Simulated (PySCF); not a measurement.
## Electronic structure of C₂H₇Al₂BrCl₂ (SMILES C[CH2][Al-]1([Br])[Cl+][AlH2-][Cl+]1) in real space

```yaml
atoms:
  - { symbol: C, position_ang: [0.5776, 0.5675, -1.6186] }
  - { symbol: C, position_ang: [1.5232, 0.5625, -0.4027] }
  - { symbol: Al, position_ang: [0.7701, -0.3690, 1.1874] }
  - { symbol: Br, position_ang: [1.8869, -1.0336, 3.0282] }
  - { symbol: Cl, position_ang: [-1.0449, 0.8251, 1.7678] }
  - { symbol: Al, position_ang: [-2.3225, -0.6493, 0.8036] }
  - { symbol: Cl, position_ang: [-0.6168, -1.9787, 0.5082] }
  - { symbol: H, position_ang: [0.5056, -0.4281, -2.0541] }
  - { symbol: H, position_ang: [0.9335, 1.2490, -2.3898] }
  - { symbol: H, position_ang: [-0.4306, 0.8801, -1.3295] }
  - { symbol: H, position_ang: [1.7396, 1.6082, -0.1345] }
  - { symbol: H, position_ang: [2.4950, 0.1618, -0.7177] }
  - { symbol: H, position_ang: [-2.7872, -0.1236, -0.5679] }
  - { symbol: H, position_ang: [-3.2303, -1.2722, 1.8825] }
```

Geometry: GFN2-xTB.

Level of theory: PySCF 2.14.0, wB97X-D/def2-SVPD, SCF density, gas phase.

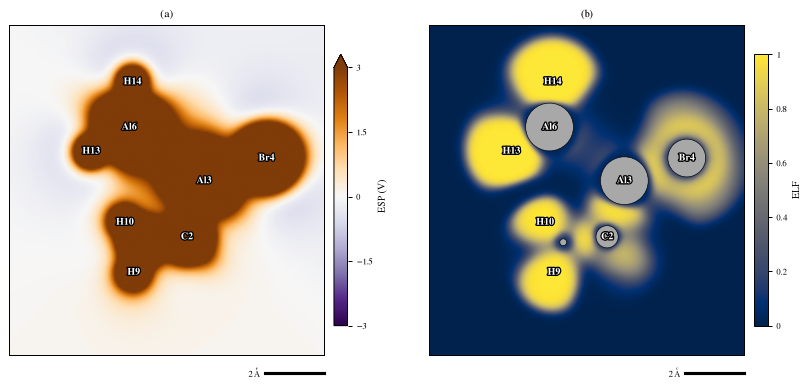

Figure 1. (a) electrostatic potential; (b) electron localisation function on the plane of atoms C2, Al3 and Br4. Grey discs cover the atomic cores in the ELF map.

Q: Read the bonding off the picture.

A:
- The plane passes through C, Al, Br and H nuclei.
- C–Al (1.99 Å): the ELF peaks at about 0.95 between the atoms; a shared but strongly polarised pair.
- Al–Br (2.25 Å): the ELF peaks at about 0.85 in the valence shell of Br, 1.1 Å from its nucleus, and is about 0.85 at the midpoint.
- Al–H (1.54 Å): the ELF climbs to about 1 towards the hydrogen.
- The ELF also peaks beside Br4, away from the bonds: lone-pair regions.
- In this plane, outside the dense part of the molecule, the potential is most negative (−0.5 V) near Br4.

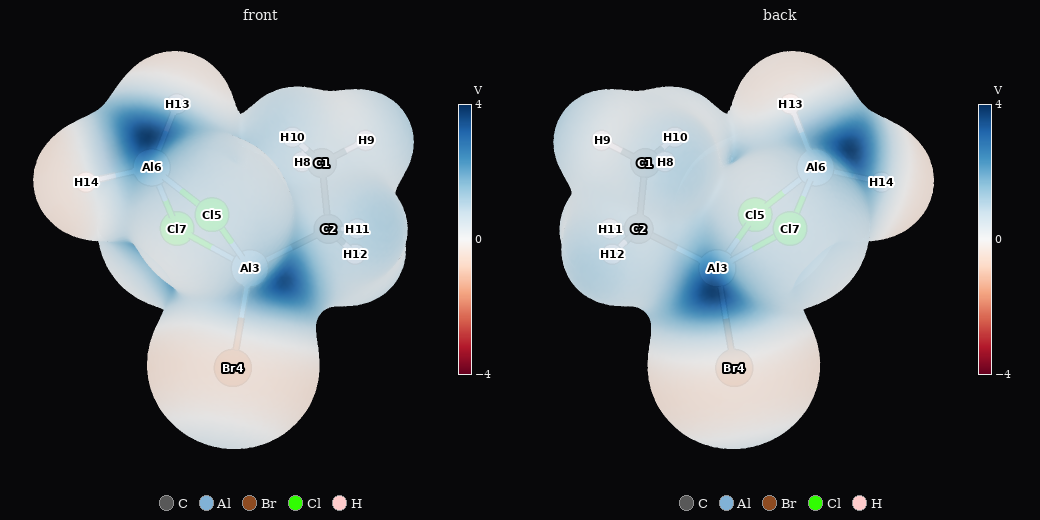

Figure 2. The electrostatic potential painted on the density surface at 0.004 e/bohr³, seen from the front and from behind; the colour scale runs from red (negative) to blue (positive).

Q: Describe the electrostatic potential map.

A: The most negative region (about −0.4 V) lies over Br4 and H14, the most positive (about +3.6 V) over Al3 and Al6. Br4 shows a σ-hole: about +0.4 V at the tip opposite its bond, against about −0.3 V on its flanks.

Q: What dipole moment does the calculation give?

A: Its dipole moment is 1.49 D.

The TDDFT wB97X-D/def2-SVPD run behind this (14 atoms in its input) needed 2.4 min on one thread of Arm Neoverse N1, with a peak memory of 1.1 GiB. The host was shared, so the time is rough.
